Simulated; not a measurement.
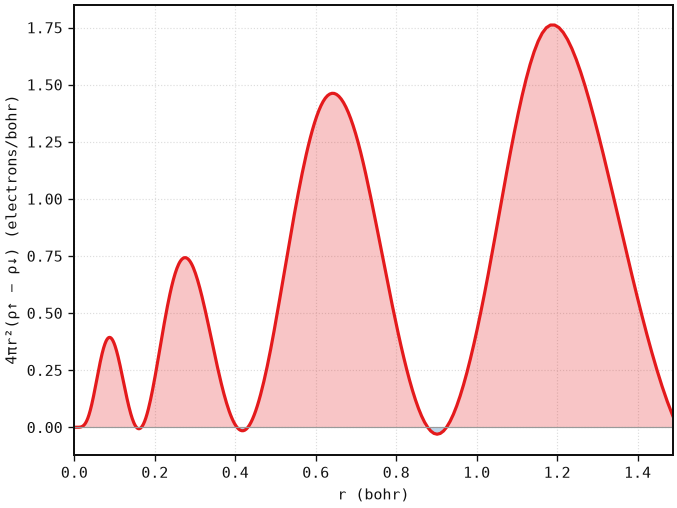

The neutral actinium atom in the configuration [Rn] 6d1 7s2 (high spin). It sits in a hard spherical wall of radius 1.5 bohr. Method: scalar-relativistic Kohn-Sham, PBE, spin-polarised, spherical densities, finite nucleus; computed with the in-house radial solver.

The plot shows the radial spin density.

Q: Read the plot.

Answer: The curve integrates to 1 unpaired electron, held by 6d (+1). Its largest value, 1.76 electrons/bohr, lies near r = 1.2 bohr. Regions of the opposite sign are negligible.

Run time: the run behind this took 0.4 s of wall time on one thread of Arm Neoverse N1. The host was shared with other jobs.
